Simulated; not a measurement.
## Geometry relaxation of CoF$_{4}$

System: CoF$_{4}$, multiplicity 2, SMILES [F][Co]([F])([F])[F].
Method: UKS PBE0-D4/def2-TZVPP.

Figures and captions count atoms from 1; the log counts them from 0 in places.

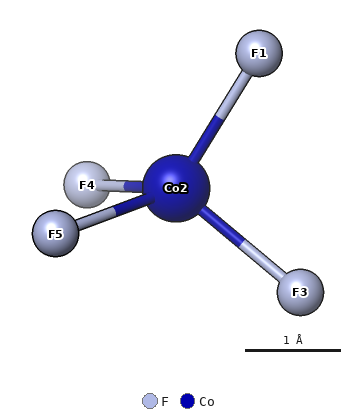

Figure 1. The input geometry (ball-and-stick view, seen at a tilt; atoms are numbered from 1 in the order of the input). Sticks mark near contacts.

### Summary

```json
{"quantity": "outcome", "value": "converged"}
{"quantity": "total energy", "value": "−48481.9287 eV"}
{"quantity": "mean-field energy", "value": "−48481.8687 eV"}
{"quantity": "⟨S²⟩", "value": "1.206"}
{"quantity": "SCF solution under orbital rotations", "value": "stable"}
{"quantity": "largest force (length of the vector) at the end", "value": "under 0.001 eV/Å"}
{"quantity": "hardware", "value": "4 threads of AMD EPYC (Zen 3), 64 GiB of memory available, shared host"}
{"quantity": "wall time", "value": "6.7 min (CPU time 24 min)"}
{"quantity": "peak memory", "value": "0.98 GiB"}
```

⟨S²⟩ is 1.21 against 0.75 for a pure state: the solution is spin-contaminated.

### The input
```yaml
crystal:
  periodic: [false, false, false]
  atoms:
    - { symbol: F, position_ang: [-0.28820124, -0.09447101, 1.70499286] }
    - { symbol: Co, position_ang: [-0.01757209, -0.04137206, 0.00746816] }
    - { symbol: F, position_ang: [-1.28341518, 1.05567286, -0.36117319] }
    - { symbol: F, position_ang: [0.12053084, -1.54186312, -0.82773556] }
    - { symbol: F, position_ang: [1.47024767, 0.61912333, -0.52454227] }
magnetization:
  spin_polarized: true
  initial_magnetization: 1
basis:
  gaussian: { orbitals: def2-TZVPP }
hamiltonian:
  xc: pbe0
  dispersion: d4
relax:
  f_tol: 0.002
  max_steps: 150
```

Command:
```bash
dft run input.yaml --threads 4 --pin off --max-ram 10240MiB --backend cpu --events-out ev --progress --plain --runs-dir out
```

### What the program printed
```
The last accepted step is kept in [file] (removed where the run ends without a failure and the disk answers)
Engine: dft, x86_64-unknown-linux-gnu
Functional definition: PBE0
  parameter a = 0.25
  parameter kappa = 0.804
  parameter beta = 0.06672455060314922
  exchange = (1 - a)*pbe_x(kappa = kappa, mu = beta*pi^2/3) + a*exact_x
  correlation = pbe_c(beta = beta)
1195 factors; their error is unknown
mean field evaluation 1: about -48472.1700 eV, gradient 6.2e1 eV
mean field evaluation 2: about -48305.8106 eV, gradient 2.8e2 eV
mean field evaluation 4: about -48481.2153 eV, gradient 9.5e0 eV
mean field evaluation 8: about -48481.4836 eV, gradient 4.3e-1 eV
mean field evaluation 16: about -48481.5196 eV, gradient 2.5e0 eV
mean field evaluation 32: about -48481.4983 eV, gradient 4.4e0 eV
mean field evaluation 64: about -48480.8927 eV, gradient 4.3e0 eV
mean field evaluation 96: about -48481.6979 eV, gradient 1.2e-1 eV
mean field evaluation 128: about -48481.7206 eV, gradient 5.8e-1 eV
mean field -48481.74096928 eV, -1781.6711185169 hartree, gradient 2.9e-6 eV, S^2 1.327901; 16 other end points of the search recorded, 0 dependent functions left out
the calculation of the forces begins
reference -48481.74099556 eV, -1781.6711194826 hartree; 32, 31 occupied and 156, 157 virtual orbitals, 1195 factors
relax step   1: F+E_penalty+E_count = -48481.80026476 eV  Δ(F+E_penalty+E_count) = +0.000e0 eV  max|allowed force component| = 8.809e-1 eV/Å  Δτ_max = 0.0000 Å  (1193 SCF iters, accepted)
these checks for a lower state are left out or cut short: starts, cluster_reference, orbital_swaps, neighbouring_geometries, increment
1195 factors; their error is unknown
mean field evaluation 160: about -48481.7909 eV, gradient 6.9e-3 eV
mean field -48481.79110347 eV, -1781.6729609142 hartree, gradient 4.5e-6 eV, S^2 1.236217; 1 other end points of the search recorded, 0 dependent functions left out
[... from here on the field's lines of each further geometry are left out, up to the last ...]
relax step   2: F+E_penalty+E_count = -48481.85070924 eV  Δ(F+E_penalty+E_count) = -5.044e-2 eV  max|allowed force component| = 5.405e-1 eV/Å  Δτ_max = 0.0248 Å  (246 SCF iters, accepted)
relax step   3: F+E_penalty+E_count = -48481.86673740 eV  Δ(F+E_penalty+E_count) = -1.603e-2 eV  max|allowed force component| = 3.006e-1 eV/Å  Δτ_max = 0.0156 Å  (131 SCF iters, accepted)
relax step   4: F+E_penalty+E_count = -48481.87618419 eV  Δ(F+E_penalty+E_count) = -9.447e-3 eV  max|allowed force component| = 1.028e-1 eV/Å  Δτ_max = 0.0283 Å  (214 SCF iters, accepted)
relax step   5: F+E_penalty+E_count = -48481.87848802 eV  Δ(F+E_penalty+E_count) = -2.304e-3 eV  max|allowed force component| = 1.260e-1 eV/Å  Δτ_max = 0.0158 Å  (121 SCF iters, accepted)
relax step   6: F+E_penalty+E_count = -48481.88125315 eV  Δ(F+E_penalty+E_count) = -2.765e-3 eV  max|allowed force component| = 9.265e-2 eV/Å  Δτ_max = 0.0473 Å  (125 SCF iters, accepted)
relax step   7: F+E_penalty+E_count = -48481.88372665 eV  Δ(F+E_penalty+E_count) = -2.473e-3 eV  max|allowed force component| = 6.442e-2 eV/Å  Δτ_max = 0.0174 Å  (200 SCF iters, accepted)
relax step   8: F+E_penalty+E_count = -48481.92401731 eV  Δ(F+E_penalty+E_count) = -4.029e-2 eV  max|allowed force component| = 1.226e-1 eV/Å  Δτ_max = 0.1826 Å  (252 SCF iters, accepted)
relax step   9: F+E_penalty+E_count = -48481.92654782 eV  Δ(F+E_penalty+E_count) = -2.531e-3 eV  max|allowed force component| = 1.648e-1 eV/Å  Δτ_max = 0.0363 Å  (212 SCF iters, accepted)
relax step  10: F+E_penalty+E_count = -48481.92724922 eV  Δ(F+E_penalty+E_count) = -7.014e-4 eV  max|allowed force component| = 1.199e-1 eV/Å  Δτ_max = 0.0226 Å  (102 SCF iters, accepted)
relax step  11: F+E_penalty+E_count = -48481.92743859 eV  Δ(F+E_penalty+E_count) = -1.894e-4 eV  max|allowed force component| = 5.813e-2 eV/Å  Δτ_max = 0.0246 Å  (180 SCF iters, accepted)
relax step  12: F+E_penalty+E_count = -48481.92846096 eV  Δ(F+E_penalty+E_count) = -1.022e-3 eV  max|allowed force component| = 5.593e-2 eV/Å  Δτ_max = 0.0239 Å  (194 SCF iters, accepted)
relax step  13: F+E_penalty+E_count = -48481.92870265 eV  Δ(F+E_penalty+E_count) = -2.417e-4 eV  max|allowed force component| = 9.458e-3 eV/Å  Δτ_max = 0.0073 Å  (178 SCF iters, accepted)
relax step  14: F+E_penalty+E_count = -48481.92870968 eV  Δ(F+E_penalty+E_count) = -7.037e-6 eV  max|allowed force component| = 2.430e-3 eV/Å  Δτ_max = 0.0012 Å  (84 SCF iters, accepted)
the calculation of the forces begins
reference -48481.86872438 eV, -1781.6758134301 hartree; 32, 31 occupied and 156, 157 virtual orbitals, 1195 factors
relax step  15: F+E_penalty+E_count = -48481.92871056 eV  Δ(F+E_penalty+E_count) = -8.815e-7 eV  max|allowed force component| = 1.489e-4 eV/Å  Δτ_max = 0.0005 Å  (167 SCF iters, accepted)
1195 factors; their error is unknown
mean field evaluation 416: about -48481.8172 eV, gradient 4.0e-2 eV
mean field evaluation 448: about -48481.8586 eV, gradient 1.7e0 eV
```

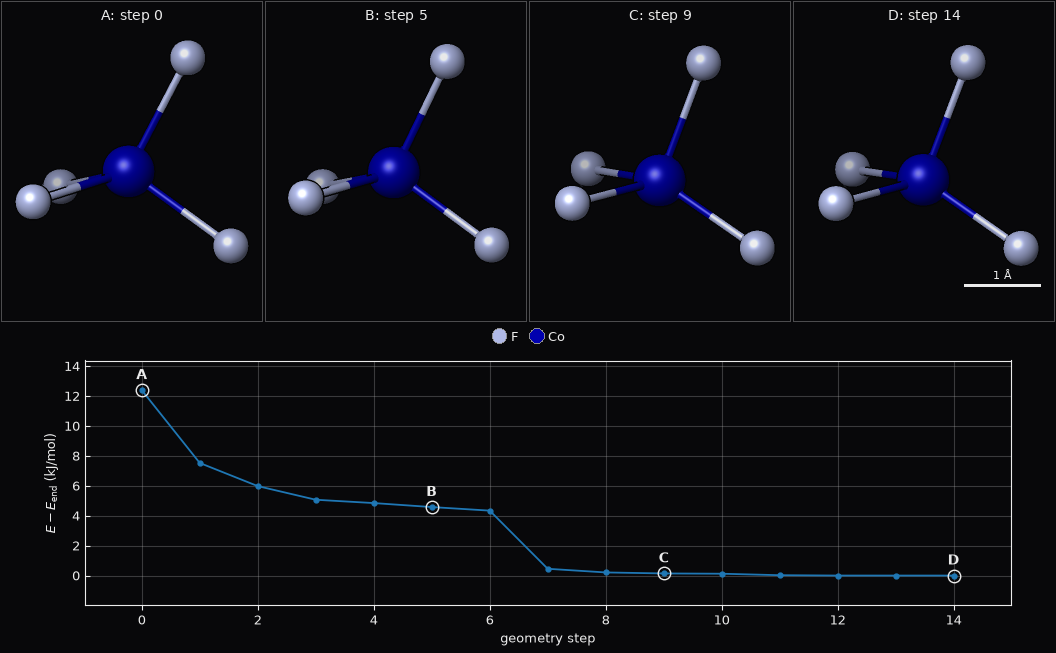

Figure 2. Frames of the relaxation (ball-and-stick view, seen at a tilt) above the curves, on which the letters mark them (the first geometry is step 0 here and step 1 in the log).

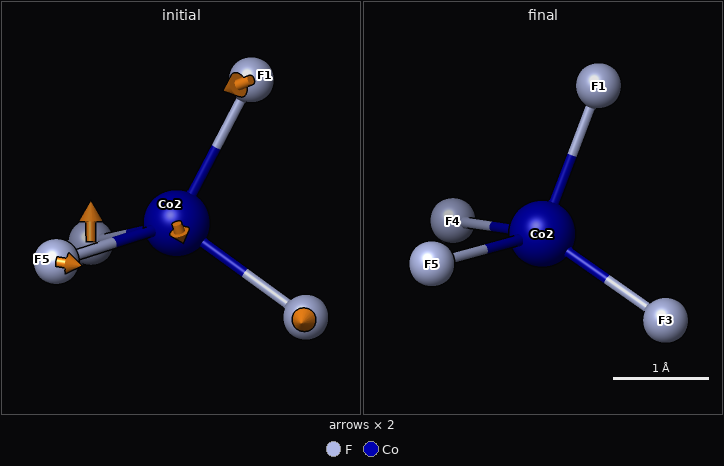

Figure 3. Before (left) and after (right) the relaxation, at one scale (ball-and-stick view, seen at a tilt). The orange arrows give the displacements, magnified 2 times. The atom that moves furthest after the best rigid fit is F4 (0.23 Å). By element the largest moves are F 0.23 Å, Co 0.13 Å. Among the contacts that change: F1–Co2 1.720 → 1.677 Å, Co2–F5 1.713 → 1.677 Å, Co2–F3 1.715 → 1.687 Å. Among the angles that change: F3–Co2–F4 120.8° → 138.9°, F1–Co2–F4 117.7° → 101.9°, F3–Co2–F5 109.1° → 101.2°. After 14 geometry steps the energy has fallen by 12.4 kJ/mol. The largest force component goes from 0.88 to 0.00015 eV/Å. (Atoms are counted from 1 in the order of the input.)

```
mean field -48481.86869754 eV, -1781.6758124437 hartree, gradient 3.3e-8 eV, S^2 1.206211; 9 other end points of the search recorded, 0 dependent functions left out
the calculation of the forces begins
reference -48481.86872438 eV, -1781.6758134301 hartree; 32, 31 occupied and 156, 157 virtual orbitals, 1195 factors
Total energy: -48481.92873740 eV, -1781.6780188680 hartree
Atom 0 at    -0.218177    -0.245562     1.564157 Å, force     0.000006     0.000011    -0.000003 eV/Å
Atom 1 at    -0.100191    -0.043170    -0.096501 Å, force    -0.000142    -0.000102     0.000094 eV/Å
Atom 2 at    -1.197373     1.212605    -0.353463 Å, force     0.000080    -0.000054    -0.000030 eV/Å
Atom 3 at     0.168403    -1.629848    -0.623899 Å, force     0.000022     0.000149    -0.000016 eV/Å
Atom 4 at     1.348928     0.703065    -0.491284 Å, force     0.000034    -0.000005    -0.000045 eV/Å
Dipole moment:    -0.131023    -0.045399    -0.120875 e Å
```

### Trajectory as extended XYZ (Å, eV, eV/Å), 15 frames, from step=1 to step=15
```
5
Properties=species:S:1:pos:R:3:forces:R:3 step=1 energy=-48481.80026
F    -0.2882   -0.0945    1.7050    0.2138   0.0724  -0.8809
Co   -0.0176   -0.0414    0.0075    0.0181  -0.0940  -0.0404
F    -1.2834    1.0557   -0.3612    0.7309  -0.5339   0.1397
F     0.1205   -1.5419   -0.8277   -0.0888   0.8419   0.4384
F     1.4702    0.6191   -0.5245   -0.8740  -0.2864   0.3432
5
Properties=species:S:1:pos:R:3:forces:R:3 step=2 energy=-48481.85071
F    -0.2774   -0.0913    1.6929    0.1222   0.0509  -0.5405
Co   -0.0212   -0.0485    0.0084   -0.0396   0.0150   0.0563
F    -1.2650    1.0485   -0.3652    0.4596  -0.3001   0.0951
F     0.1168   -1.5315   -0.8243   -0.0312   0.3762   0.1994
F     1.4484    0.6199   -0.5128   -0.5111  -0.1419   0.1897
5
Properties=species:S:1:pos:R:3:forces:R:3 step=3 energy=-48481.86674
F    -0.2725   -0.0891    1.6859    0.0750   0.0434  -0.2853
Co   -0.0239   -0.0537    0.0092   -0.0368  -0.0183   0.0149
F    -1.2522    1.0467   -0.3661    0.2669  -0.1447   0.0564
F     0.1161   -1.5288   -0.8229   -0.0045   0.1872   0.0979
F     1.4340    0.6221   -0.5071   -0.3006  -0.0676   0.1161
5
Properties=species:S:1:pos:R:3:forces:R:3 step=4 energy=-48481.87618
F    -0.2638   -0.0830    1.6773    0.0226   0.0296   0.0478
Co   -0.0308   -0.0654    0.0092   -0.0603  -0.1028  -0.0406
F    -1.2305    1.0490   -0.3667   -0.0104   0.0676  -0.0025
F     0.1186   -1.5304   -0.8240    0.0211  -0.0433  -0.0196
F     1.4081    0.6268   -0.4968    0.0270   0.0488   0.0148
5
Properties=species:S:1:pos:R:3:forces:R:3 step=5 energy=-48481.87849
F    -0.2564   -0.0708    1.6705    0.0361  -0.0041   0.1001
Co   -0.0388   -0.0741    0.0029   -0.0435  -0.1260  -0.0993
F    -1.2275    1.0548   -0.3598   -0.0512   0.0898  -0.0357
F     0.1239   -1.5406   -0.8305    0.0089  -0.0094   0.0186
F     1.4004    0.6278   -0.4841    0.0497   0.0497   0.0163
5
Properties=species:S:1:pos:R:3:forces:R:3 step=6 energy=-48481.88125
F    -0.2226   -0.0478    1.6546    0.0293  -0.0899   0.0429
Co   -0.0670   -0.0964   -0.0189    0.0306   0.0381  -0.0927
F    -1.2244    1.0774   -0.3538   -0.0446   0.0118  -0.0509
F     0.1364   -1.5684   -0.8407   -0.0316   0.0408   0.0924
F     1.3791    0.6323   -0.4421    0.0163  -0.0008   0.0083
5
Properties=species:S:1:pos:R:3:forces:R:3 step=7 energy=-48481.88373
F    -0.2272   -0.0642    1.6584    0.0320  -0.0520  -0.0250
Co   -0.0603   -0.0877   -0.0170   -0.0171   0.0644  -0.0362
F    -1.2267    1.0762   -0.3611   -0.0096   0.0139  -0.0112
F     0.1299   -1.5643   -0.8293    0.0072  -0.0123   0.0520
F     1.3858    0.6371   -0.4521   -0.0125  -0.0140   0.0203
5
Properties=species:S:1:pos:R:3:forces:R:3 step=8 energy=-48481.92402
F    -0.2255   -0.2196    1.5847    0.0330  -0.0216  -0.0459
Co   -0.0903   -0.0439   -0.0793   -0.1226   0.1085  -0.0554
F    -1.2110    1.1909   -0.3555    0.0710  -0.0097   0.0339
F     0.1658   -1.6129   -0.6570    0.0317  -0.1011   0.0365
F     1.3626    0.6826   -0.4938   -0.0131   0.0239   0.0309
5
Properties=species:S:1:pos:R:3:forces:R:3 step=9 energy=-48481.92655
F    -0.2024   -0.2325    1.5608   -0.0147  -0.0104  -0.1198
Co   -0.1052   -0.0460   -0.1066    0.0173  -0.0273   0.1120
F    -1.2077    1.2123   -0.3534    0.0850  -0.1015  -0.0064
F     0.1644   -1.6389   -0.6318   -0.0325   0.1648   0.0404
F     1.3525    0.7022   -0.4699   -0.0551  -0.0255  -0.0261
5
Properties=species:S:1:pos:R:3:forces:R:3 step=10 energy=-48481.92725
F    -0.2162   -0.2456    1.5552   -0.0171  -0.0099   0.0586
Co   -0.1080   -0.0454   -0.1049    0.0087   0.0670   0.0737
F    -1.1949    1.2199   -0.3470   -0.0496   0.0227  -0.0334
F     0.1774   -1.6292   -0.6161   -0.0072  -0.1199  -0.0651
F     1.3433    0.6973   -0.4883    0.0651   0.0402  -0.0338
5
Properties=species:S:1:pos:R:3:forces:R:3 step=11 energy=-48481.92744
F    -0.2307   -0.2513    1.5718    0.0289   0.0181  -0.0581
Co   -0.0908   -0.0398   -0.0882   -0.0029  -0.0082  -0.0065
F    -1.1951    1.2063   -0.3547   -0.0053   0.0429   0.0137
F     0.1641   -1.6257   -0.6241    0.0302  -0.0229   0.0103
F     1.3541    0.7076   -0.5058   -0.0509  -0.0298   0.0407
5
Properties=species:S:1:pos:R:3:forces:R:3 step=12 energy=-48481.92846
F    -0.2096   -0.2444    1.5635   -0.0123   0.0037  -0.0084
Co   -0.1025   -0.0428   -0.0981   -0.0289   0.0559   0.0089
F    -1.2033    1.2128   -0.3579    0.0506  -0.0520   0.0148
F     0.1663   -1.6288   -0.6252   -0.0009  -0.0130  -0.0066
F     1.3507    0.7003   -0.4833   -0.0085   0.0054  -0.0087
5
Properties=species:S:1:pos:R:3:forces:R:3 step=13 energy=-48481.92870
F    -0.2166   -0.2452    1.5644   -0.0016   0.0004  -0.0002
Co   -0.1002   -0.0430   -0.0964    0.0038  -0.0083   0.0009
F    -1.1979    1.2116   -0.3546   -0.0060   0.0095   0.0006
F     0.1672   -1.6296   -0.6246    0.0021  -0.0028   0.0003
F     1.3492    0.7032   -0.4898    0.0017   0.0013  -0.0016
5
Properties=species:S:1:pos:R:3:forces:R:3 step=14 energy=-48481.92871
F    -0.2178   -0.2454    1.5643   -0.0003  -0.0003   0.0016
Co   -0.1001   -0.0432   -0.0964   -0.0010   0.0019  -0.0021
F    -1.1975    1.2123   -0.3538   -0.0002   0.0010   0.0007
F     0.1680   -1.6298   -0.6242    0.0012  -0.0024  -0.0001
F     1.3490    0.7032   -0.4909    0.0003  -0.0002  -0.0001
5
Properties=species:S:1:pos:R:3:forces:R:3 step=15 energy=-48481.92871
F    -0.2182   -0.2456    1.5642    0.0000   0.0000   0.0000
Co   -0.1002   -0.0432   -0.0965   -0.0001  -0.0001   0.0001
F    -1.1974    1.2126   -0.3535    0.0001  -0.0001   0.0000
F     0.1684   -1.6298   -0.6239    0.0000   0.0001   0.0000
F     1.3489    0.7031   -0.4913    0.0000   0.0000   0.0000
```
